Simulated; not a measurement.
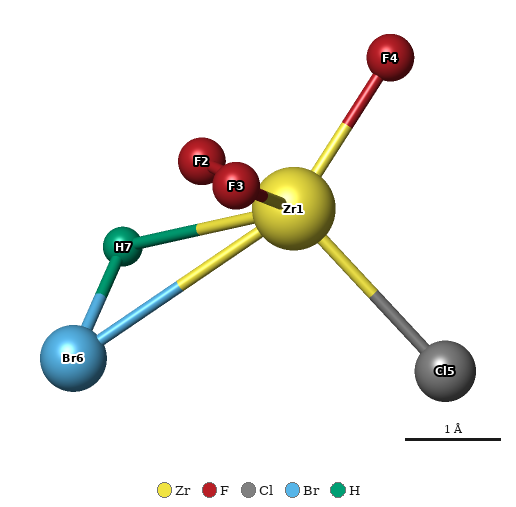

Figure 1. The starting structure (ball-and-stick view, seen at a tilt; atoms are numbered from 1 in the order of the input). Sticks mark near contacts. Bond lengths as drawn: Br–H 1.65 Å, Br–Zr 2.86 Å, Cl–Zr 2.34 Å, F–Zr 1.90 to 2.10 Å and H–Zr 2.43 Å.

## Molecular dynamics, with input and output: ZrHBrClF$_{3}$ (part 1 of 4)

- system: ZrHBrClF$_{3}$
- method: RKS PBE/def2-SVP

It belongs to a series of runs on one base structure; here: dynamics from the highest image of the converged band. Figures and captions count atoms from 1; the log counts them from 0 in places.

### Log
```
Engine: dft, aarch64-unknown-linux-gnu
Functional definition: PBE
  parameter kappa = 0.804
  parameter beta = 0.06672455060314922
  exchange = pbe_x(kappa = kappa, mu = beta*pi^2/3)
  correlation = pbe_c(beta = beta)
1320 factors; their error is unknown
mean field evaluation 1: about -91978.8476 eV, gradient 5.7e1 eV
mean field evaluation 2: about -91887.1847 eV, gradient 2.5e2 eV
mean field evaluation 4: about -91983.2098 eV, gradient 2.1e1 eV
mean field evaluation 8: about -91984.0104 eV, gradient 1.5e-1 eV
mean field evaluation 16: about -91983.9167 eV, gradient 9.9e-4 eV
mean field -91983.91671293 eV, -3380.3465902621 hartree, gradient 1.4e-5 eV, S^2 0.000000; 0 other end points of the search recorded, 0 dependent functions left out
the calculation of the forces begins
reference -91983.91679153 eV, -3380.3465931505 hartree; 46, 46 occupied and 82, 82 virtual orbitals, 1320 factors
md step     0: t =     0.00 fs  T =   100.0 K  F+E_penalty+E_count = -91983.91671293 eV  E_kin = 0.064630 eV  conserved = -91983.85208293 eV  (31 SCF iters)
these checks for a lower state are left out or cut short: starts, cluster_reference, orbital_swaps, neighbouring_geometries, increment
1320 factors; their error is unknown
mean field -91983.91661635 eV, -3380.3465867128 hartree, gradient 9.6e-6 eV, S^2 0.000000; 0 other end points of the search recorded, 0 dependent functions left out
the calculation of the forces begins
reference -91983.91669495 eV, -3380.3465896014 hartree; 46, 46 occupied and 82, 82 virtual orbitals, 1320 factors
md step     1: t =     0.50 fs  T =    99.9 K  F+E_penalty+E_count = -91983.91661635 eV  E_kin = 0.064534 eV  conserved = -91983.85208279 eV  (26 SCF iters)
[... from here on the SCF iterations and repeated set-up lines of each step are left out, up to the last step ...]
md step     2: t =     1.00 fs  T =    99.4 K  F+E_penalty+E_count = -91983.91633776 eV  E_kin = 0.064256 eV  conserved = -91983.85208218 eV  (26 SCF iters)
md step     3: t =     1.50 fs  T =    98.7 K  F+E_penalty+E_count = -91983.91588677 eV  E_kin = 0.063806 eV  conserved = -91983.85208077 eV  (26 SCF iters)
md step     4: t =     2.00 fs  T =    97.8 K  F+E_penalty+E_count = -91983.91528104 eV  E_kin = 0.063202 eV  conserved = -91983.85207935 eV  (26 SCF iters)
md step     5: t =     2.50 fs  T =    96.7 K  F+E_penalty+E_count = -91983.91454317 eV  E_kin = 0.062466 eV  conserved = -91983.85207763 eV  (25 SCF iters)
md step     6: t =     3.00 fs  T =    95.4 K  F+E_penalty+E_count = -91983.91370103 eV  E_kin = 0.061625 eV  conserved = -91983.85207568 eV  (25 SCF iters)
md step     7: t =     3.50 fs  T =    93.9 K  F+E_penalty+E_count = -91983.91278604 eV  E_kin = 0.060712 eV  conserved = -91983.85207359 eV  (25 SCF iters)
md step     8: t =     4.00 fs  T =    92.5 K  F+E_penalty+E_count = -91983.91183164 eV  E_kin = 0.059760 eV  conserved = -91983.85207149 eV  (25 SCF iters)
md step     9: t =     4.50 fs  T =    91.0 K  F+E_penalty+E_count = -91983.91087173 eV  E_kin = 0.058802 eV  conserved = -91983.85206961 eV  (25 SCF iters)
md step    10: t =     5.00 fs  T =    89.5 K  F+E_penalty+E_count = -91983.90993850 eV  E_kin = 0.057871 eV  conserved = -91983.85206776 eV  (25 SCF iters)
md step    11: t =     5.50 fs  T =    88.2 K  F+E_penalty+E_count = -91983.90906170 eV  E_kin = 0.056996 eV  conserved = -91983.85206618 eV  (25 SCF iters)
md step    12: t =     6.00 fs  T =    87.0 K  F+E_penalty+E_count = -91983.90826669 eV  E_kin = 0.056202 eV  conserved = -91983.85206494 eV  (25 SCF iters)
md step    13: t =     6.50 fs  T =    85.9 K  F+E_penalty+E_count = -91983.90757334 eV  E_kin = 0.055509 eV  conserved = -91983.85206405 eV  (25 SCF iters)
md step    14: t =     7.00 fs  T =    85.0 K  F+E_penalty+E_count = -91983.90699522 eV  E_kin = 0.054932 eV  conserved = -91983.85206362 eV  (24 SCF iters)
md step    15: t =     7.50 fs  T =    84.3 K  F+E_penalty+E_count = -91983.90653892 eV  E_kin = 0.054475 eV  conserved = -91983.85206366 eV  (24 SCF iters)
md step    16: t =     8.00 fs  T =    83.8 K  F+E_penalty+E_count = -91983.90620390 eV  E_kin = 0.054140 eV  conserved = -91983.85206412 eV  (25 SCF iters)
md step    17: t =     8.50 fs  T =    83.4 K  F+E_penalty+E_count = -91983.90598261 eV  E_kin = 0.053918 eV  conserved = -91983.85206499 eV  (25 SCF iters)
md step    18: t =     9.00 fs  T =    83.2 K  F+E_penalty+E_count = -91983.90586111 eV  E_kin = 0.053795 eV  conserved = -91983.85206621 eV  (25 SCF iters)
md step    19: t =     9.50 fs  T =    83.2 K  F+E_penalty+E_count = -91983.90581987 eV  E_kin = 0.053752 eV  conserved = -91983.85206770 eV  (24 SCF iters)
md step    20: t =    10.00 fs  T =    83.2 K  F+E_penalty+E_count = -91983.90583504 eV  E_kin = 0.053766 eV  conserved = -91983.85206938 eV  (24 SCF iters)
md step    21: t =    10.50 fs  T =    83.3 K  F+E_penalty+E_count = -91983.90587983 eV  E_kin = 0.053809 eV  conserved = -91983.85207113 eV  (25 SCF iters)
md step    22: t =    11.00 fs  T =    83.3 K  F+E_penalty+E_count = -91983.90592617 eV  E_kin = 0.053853 eV  conserved = -91983.85207287 eV  (26 SCF iters)
md step    23: t =    11.50 fs  T =    83.4 K  F+E_penalty+E_count = -91983.90594640 eV  E_kin = 0.053872 eV  conserved = -91983.85207449 eV  (26 SCF iters)
md step    24: t =    12.00 fs  T =    83.3 K  F+E_penalty+E_count = -91983.90591486 eV  E_kin = 0.053839 eV  conserved = -91983.85207586 eV  (32 SCF iters)
md step    25: t =    12.50 fs  T =    83.1 K  F+E_penalty+E_count = -91983.90580964 eV  E_kin = 0.053733 eV  conserved = -91983.85207692 eV  (25 SCF iters)
md step    26: t =    13.00 fs  T =    82.8 K  F+E_penalty+E_count = -91983.90561386 eV  E_kin = 0.053536 eV  conserved = -91983.85207759 eV  (25 SCF iters)
md step    27: t =    13.50 fs  T =    82.4 K  F+E_penalty+E_count = -91983.90531679 eV  E_kin = 0.053239 eV  conserved = -91983.85207782 eV  (25 SCF iters)
md step    28: t =    14.00 fs  T =    81.8 K  F+E_penalty+E_count = -91983.90491461 eV  E_kin = 0.052837 eV  conserved = -91983.85207753 eV  (25 SCF iters)
md step    29: t =    14.50 fs  T =    81.0 K  F+E_penalty+E_count = -91983.90441108 eV  E_kin = 0.052334 eV  conserved = -91983.85207688 eV  (25 SCF iters)
md step    30: t =    15.00 fs  T =    80.1 K  F+E_penalty+E_count = -91983.90381694 eV  E_kin = 0.051741 eV  conserved = -91983.85207577 eV  (25 SCF iters)
md step    31: t =    15.50 fs  T =    79.0 K  F+E_penalty+E_count = -91983.90315005 eV  E_kin = 0.051076 eV  conserved = -91983.85207427 eV  (25 SCF iters)
md step    32: t =    16.00 fs  T =    77.9 K  F+E_penalty+E_count = -91983.90243426 eV  E_kin = 0.050362 eV  conserved = -91983.85207246 eV  (25 SCF iters)
md step    33: t =    16.50 fs  T =    76.8 K  F+E_penalty+E_count = -91983.90169835 eV  E_kin = 0.049628 eV  conserved = -91983.85207044 eV  (24 SCF iters)
md step    34: t =    17.00 fs  T =    75.7 K  F+E_penalty+E_count = -91983.90097455 eV  E_kin = 0.048906 eV  conserved = -91983.85206830 eV  (25 SCF iters)
md step    35: t =    17.50 fs  T =    74.6 K  F+E_penalty+E_count = -91983.90029687 eV  E_kin = 0.048231 eV  conserved = -91983.85206615 eV  (25 SCF iters)
md step    36: t =    18.00 fs  T =    73.7 K  F+E_penalty+E_count = -91983.89969955 eV  E_kin = 0.047635 eV  conserved = -91983.85206433 eV  (25 SCF iters)
md step    37: t =    18.50 fs  T =    73.0 K  F+E_penalty+E_count = -91983.89921445 eV  E_kin = 0.047152 eV  conserved = -91983.85206252 eV  (25 SCF iters)
md step    38: t =    19.00 fs  T =    72.4 K  F+E_penalty+E_count = -91983.89887057 eV  E_kin = 0.046810 eV  conserved = -91983.85206100 eV  (25 SCF iters)
md step    39: t =    19.50 fs  T =    72.2 K  F+E_penalty+E_count = -91983.89869170 eV  E_kin = 0.046632 eV  conserved = -91983.85205991 eV  (25 SCF iters)
md step    40: t =    20.00 fs  T =    72.2 K  F+E_penalty+E_count = -91983.89869532 eV  E_kin = 0.046636 eV  conserved = -91983.85205935 eV  (25 SCF iters)
md step    41: t =    20.50 fs  T =    72.5 K  F+E_penalty+E_count = -91983.89889135 eV  E_kin = 0.046832 eV  conserved = -91983.85205922 eV  (25 SCF iters)
md step    42: t =    21.00 fs  T =    73.1 K  F+E_penalty+E_count = -91983.89928194 eV  E_kin = 0.047222 eV  conserved = -91983.85205962 eV  (25 SCF iters)
md step    43: t =    21.50 fs  T =    74.0 K  F+E_penalty+E_count = -91983.89986092 eV  E_kin = 0.047800 eV  conserved = -91983.85206054 eV  (25 SCF iters)
md step    44: t =    22.00 fs  T =    75.1 K  F+E_penalty+E_count = -91983.90061398 eV  E_kin = 0.048552 eV  conserved = -91983.85206196 eV  (25 SCF iters)
md step    45: t =    22.50 fs  T =    76.5 K  F+E_penalty+E_count = -91983.90151913 eV  E_kin = 0.049455 eV  conserved = -91983.85206382 eV  (32 SCF iters)
md step    46: t =    23.00 fs  T =    78.1 K  F+E_penalty+E_count = -91983.90254765 eV  E_kin = 0.050482 eV  conserved = -91983.85206606 eV  (32 SCF iters)
md step    47: t =    23.50 fs  T =    79.8 K  F+E_penalty+E_count = -91983.90366514 eV  E_kin = 0.051597 eV  conserved = -91983.85206859 eV  (32 SCF iters)
md step    48: t =    24.00 fs  T =    81.6 K  F+E_penalty+E_count = -91983.90483305 eV  E_kin = 0.052762 eV  conserved = -91983.85207132 eV  (32 SCF iters)
md step    49: t =    24.50 fs  T =    83.5 K  F+E_penalty+E_count = -91983.90601041 eV  E_kin = 0.053936 eV  conserved = -91983.85207422 eV  (32 SCF iters)
md step    50: t =    25.00 fs  T =    85.2 K  F+E_penalty+E_count = -91983.90715513 eV  E_kin = 0.055078 eV  conserved = -91983.85207689 eV  (32 SCF iters)
md step    51: t =    25.50 fs  T =    86.9 K  F+E_penalty+E_count = -91983.90822704 eV  E_kin = 0.056148 eV  conserved = -91983.85207952 eV  (32 SCF iters)
md step    52: t =    26.00 fs  T =    88.4 K  F+E_penalty+E_count = -91983.90918882 eV  E_kin = 0.057107 eV  conserved = -91983.85208187 eV  (32 SCF iters)
md step    53: t =    26.50 fs  T =    89.6 K  F+E_penalty+E_count = -91983.91000784 eV  E_kin = 0.057925 eV  conserved = -91983.85208306 eV  (31 SCF iters)
md step    54: t =    27.00 fs  T =    90.6 K  F+E_penalty+E_count = -91983.91066125 eV  E_kin = 0.058577 eV  conserved = -91983.85208440 eV  (31 SCF iters)
md step    55: t =    27.50 fs  T =    91.4 K  F+E_penalty+E_count = -91983.91113389 eV  E_kin = 0.059049 eV  conserved = -91983.85208510 eV  (31 SCF iters)
md step    56: t =    28.00 fs  T =    91.8 K  F+E_penalty+E_count = -91983.91142281 eV  E_kin = 0.059338 eV  conserved = -91983.85208500 eV  (31 SCF iters)
md step    57: t =    28.50 fs  T =    92.0 K  F+E_penalty+E_count = -91983.91153867 eV  E_kin = 0.059455 eV  conserved = -91983.85208398 eV  (31 SCF iters)
md step    58: t =    29.00 fs  T =    91.9 K  F+E_penalty+E_count = -91983.91150722 eV  E_kin = 0.059425 eV  conserved = -91983.85208205 eV  (31 SCF iters)
md step    59: t =    29.50 fs  T =    91.7 K  F+E_penalty+E_count = -91983.91136982 eV  E_kin = 0.059291 eV  conserved = -91983.85207905 eV  (31 SCF iters)
md step    60: t =    30.00 fs  T =    91.5 K  F+E_penalty+E_count = -91983.91118363 eV  E_kin = 0.059109 eV  conserved = -91983.85207513 eV  (31 SCF iters)
md step    61: t =    30.50 fs  T =    91.2 K  F+E_penalty+E_count = -91983.91101967 eV  E_kin = 0.058949 eV  conserved = -91983.85207050 eV  (32 SCF iters)
md step    62: t =    31.00 fs  T =    91.1 K  F+E_penalty+E_count = -91983.91095877 eV  E_kin = 0.058894 eV  conserved = -91983.85206491 eV  (32 SCF iters)
md step    63: t =    31.50 fs  T =    91.3 K  F+E_penalty+E_count = -91983.91108811 eV  E_kin = 0.059028 eV  conserved = -91983.85205999 eV  (32 SCF iters)
md step    64: t =    32.00 fs  T =    92.0 K  F+E_penalty+E_count = -91983.91149002 eV  E_kin = 0.059434 eV  conserved = -91983.85205575 eV  (32 SCF iters)
md step    65: t =    32.50 fs  T =    93.1 K  F+E_penalty+E_count = -91983.91223493 eV  E_kin = 0.060182 eV  conserved = -91983.85205284 eV  (32 SCF iters)
md step    66: t =    33.00 fs  T =    94.9 K  F+E_penalty+E_count = -91983.91337079 eV  E_kin = 0.061319 eV  conserved = -91983.85205184 eV  (32 SCF iters)
md step    67: t =    33.50 fs  T =    97.3 K  F+E_penalty+E_count = -91983.91491408 eV  E_kin = 0.062861 eV  conserved = -91983.85205317 eV  (32 SCF iters)
md step    68: t =    34.00 fs  T =   100.2 K  F+E_penalty+E_count = -91983.91684353 eV  E_kin = 0.064787 eV  conserved = -91983.85205691 eV  (25 SCF iters)
md step    69: t =    34.50 fs  T =   103.7 K  F+E_penalty+E_count = -91983.91909843 eV  E_kin = 0.067035 eV  conserved = -91983.85206306 eV  (25 SCF iters)
md step    70: t =    35.00 fs  T =   107.6 K  F+E_penalty+E_count = -91983.92158170 eV  E_kin = 0.069511 eV  conserved = -91983.85207106 eV  (32 SCF iters)
md step    71: t =    35.50 fs  T =   111.5 K  F+E_penalty+E_count = -91983.92416858 eV  E_kin = 0.072089 eV  conserved = -91983.85207983 eV  (32 SCF iters)
md step    72: t =    36.00 fs  T =   115.5 K  F+E_penalty+E_count = -91983.92672043 eV  E_kin = 0.074632 eV  conserved = -91983.85208843 eV  (32 SCF iters)
md step    73: t =    36.50 fs  T =   119.1 K  F+E_penalty+E_count = -91983.92910025 eV  E_kin = 0.077004 eV  conserved = -91983.85209605 eV  (32 SCF iters)
md step    74: t =    37.00 fs  T =   122.4 K  F+E_penalty+E_count = -91983.93118793 eV  E_kin = 0.079086 eV  conserved = -91983.85210166 eV  (32 SCF iters)
md step    75: t =    37.50 fs  T =   125.0 K  F+E_penalty+E_count = -91983.93289458 eV  E_kin = 0.080790 eV  conserved = -91983.85210475 eV  (32 SCF iters)
md step    76: t =    38.00 fs  T =   127.0 K  F+E_penalty+E_count = -91983.93417174 eV  E_kin = 0.082067 eV  conserved = -91983.85210494 eV  (32 SCF iters)
md step    77: t =    38.50 fs  T =   128.3 K  F+E_penalty+E_count = -91983.93501648 eV  E_kin = 0.082914 eV  conserved = -91983.85210229 eV  (32 SCF iters)
md step    78: t =    39.00 fs  T =   129.0 K  F+E_penalty+E_count = -91983.93547091 eV  E_kin = 0.083374 eV  conserved = -91983.85209712 eV  (32 SCF iters)
md step    79: t =    39.50 fs  T =   129.2 K  F+E_penalty+E_count = -91983.93561712 eV  E_kin = 0.083527 eV  conserved = -91983.85209001 eV  (32 SCF iters)
md step    80: t =    40.00 fs  T =   129.2 K  F+E_penalty+E_count = -91983.93556807 eV  E_kin = 0.083487 eV  conserved = -91983.85208148 eV  (32 SCF iters)
md step    81: t =    40.50 fs  T =   129.0 K  F+E_penalty+E_count = -91983.93545655 eV  E_kin = 0.083384 eV  conserved = -91983.85207280 eV  (32 SCF iters)
md step    82: t =    41.00 fs  T =   129.0 K  F+E_penalty+E_count = -91983.93542039 eV  E_kin = 0.083356 eV  conserved = -91983.85206464 eV  (32 SCF iters)
md step    83: t =    41.50 fs  T =   129.2 K  F+E_penalty+E_count = -91983.93558886 eV  E_kin = 0.083531 eV  conserved = -91983.85205793 eV  (32 SCF iters)
md step    84: t =    42.00 fs  T =   130.0 K  F+E_penalty+E_count = -91983.93606794 eV  E_kin = 0.084014 eV  conserved = -91983.85205354 eV  (32 SCF iters)
md step    85: t =    42.50 fs  T =   131.3 K  F+E_penalty+E_count = -91983.93692677 eV  E_kin = 0.084875 eV  conserved = -91983.85205223 eV  (32 SCF iters)
md step    86: t =    43.00 fs  T =   133.3 K  F+E_penalty+E_count = -91983.93818600 eV  E_kin = 0.086131 eV  conserved = -91983.85205458 eV  (32 SCF iters)
md step    87: t =    43.50 fs  T =   135.8 K  F+E_penalty+E_count = -91983.93980933 eV  E_kin = 0.087748 eV  conserved = -91983.85206087 eV  (32 SCF iters)
md step    88: t =    44.00 fs  T =   138.7 K  F+E_penalty+E_count = -91983.94170008 eV  E_kin = 0.089629 eV  conserved = -91983.85207095 eV  (32 SCF iters)
md step    89: t =    44.50 fs  T =   141.8 K  F+E_penalty+E_count = -91983.94370470 eV  E_kin = 0.091621 eV  conserved = -91983.85208410 eV  (32 SCF iters)
md step    90: t =    45.00 fs  T =   144.7 K  F+E_penalty+E_count = -91983.94562576 eV  E_kin = 0.093527 eV  conserved = -91983.85209878 eV  (32 SCF iters)
md step    91: t =    45.50 fs  T =   147.2 K  F+E_penalty+E_count = -91983.94724644 eV  E_kin = 0.095134 eV  conserved = -91983.85211290 eV  (32 SCF iters)
md step    92: t =    46.00 fs  T =   148.9 K  F+E_penalty+E_count = -91983.94836564 eV  E_kin = 0.096242 eV  conserved = -91983.85212340 eV  (32 SCF iters)
md step    93: t =    46.50 fs  T =   149.6 K  F+E_penalty+E_count = -91983.94884292 eV  E_kin = 0.096716 eV  conserved = -91983.85212734 eV  (32 SCF iters)
md step    94: t =    47.00 fs  T =   149.3 K  F+E_penalty+E_count = -91983.94864311 eV  E_kin = 0.096521 eV  conserved = -91983.85212244 eV  (32 SCF iters)
md step    95: t =    47.50 fs  T =   148.2 K  F+E_penalty+E_count = -91983.94786914 eV  E_kin = 0.095761 eV  conserved = -91983.85210816 eV  (32 SCF iters)
md step    96: t =    48.00 fs  T =   146.5 K  F+E_penalty+E_count = -91983.94676696 eV  E_kin = 0.094680 eV  conserved = -91983.85208657 eV  (32 SCF iters)
md step    97: t =    48.50 fs  T =   144.9 K  F+E_penalty+E_count = -91983.94569006 eV  E_kin = 0.093627 eV  conserved = -91983.85206256 eV  (32 SCF iters)
md step    98: t =    49.00 fs  T =   143.9 K  F+E_penalty+E_count = -91983.94502252 eV  E_kin = 0.092980 eV  conserved = -91983.85204273 eV  (32 SCF iters)
md step    99: t =    49.50 fs  T =   144.0 K  F+E_penalty+E_count = -91983.94507713 eV  E_kin = 0.093044 eV  conserved = -91983.85203330 eV  (25 SCF iters)
md step   100: t =    50.00 fs  T =   145.4 K  F+E_penalty+E_count = -91983.94600086 eV  E_kin = 0.093963 eV  conserved = -91983.85203772 eV  (26 SCF iters)
md step   101: t =    50.50 fs  T =   148.0 K  F+E_penalty+E_count = -91983.94772324 eV  E_kin = 0.095668 eV  conserved = -91983.85205511 eV  (25 SCF iters)
md step   102: t =    51.00 fs  T =   151.5 K  F+E_penalty+E_count = -91983.94996995 eV  E_kin = 0.097889 eV  conserved = -91983.85208073 eV  (26 SCF iters)
md step   103: t =    51.50 fs  T =   155.1 K  F+E_penalty+E_count = -91983.95233655 eV  E_kin = 0.100229 eV  conserved = -91983.85210754 eV  (32 SCF iters)
md step   104: t =    52.00 fs  T =   158.2 K  F+E_penalty+E_count = -91983.95439566 eV  E_kin = 0.102267 eV  conserved = -91983.85212906 eV  (32 SCF iters)
md step   105: t =    52.50 fs  T =   160.4 K  F+E_penalty+E_count = -91983.95579895 eV  E_kin = 0.103658 eV  conserved = -91983.85214095 eV  (32 SCF iters)
md step   106: t =    53.00 fs  T =   161.2 K  F+E_penalty+E_count = -91983.95634603 eV  E_kin = 0.104204 eV  conserved = -91983.85214188 eV  (32 SCF iters)
md step   107: t =    53.50 fs  T =   160.7 K  F+E_penalty+E_count = -91983.95600761 eV  E_kin = 0.103875 eV  conserved = -91983.85213311 eV  (32 SCF iters)
md step   108: t =    54.00 fs  T =   159.0 K  F+E_penalty+E_count = -91983.95490848 eV  E_kin = 0.102791 eV  conserved = -91983.85211756 eV  (32 SCF iters)
md step   109: t =    54.50 fs  T =   156.6 K  F+E_penalty+E_count = -91983.95328419 eV  E_kin = 0.101186 eV  conserved = -91983.85209863 eV  (32 SCF iters)
md step   110: t =    55.00 fs  T =   153.7 K  F+E_penalty+E_count = -91983.95142778 eV  E_kin = 0.099348 eV  conserved = -91983.85207956 eV  (33 SCF iters)
md step   111: t =    55.50 fs  T =   151.0 K  F+E_penalty+E_count = -91983.94963825 eV  E_kin = 0.097575 eV  conserved = -91983.85206299 eV  (31 SCF iters)
md step   112: t =    56.00 fs  T =   148.7 K  F+E_penalty+E_count = -91983.94817747 eV  E_kin = 0.096127 eV  conserved = -91983.85205085 eV  (25 SCF iters)
```

The PBE/def2-SVP dynamics run behind this (7 atoms in its input) took 5.1 min of wall time on 4 threads of Arm Neoverse V2, with a peak memory of 0.22 GiB. Launch command: `dft run input.yaml --threads 4 --pin off --max-ram 5120MiB --backend cpu --events-out ev --progress --plain --runs-dir out`. The host was shared, and the program was a development build.
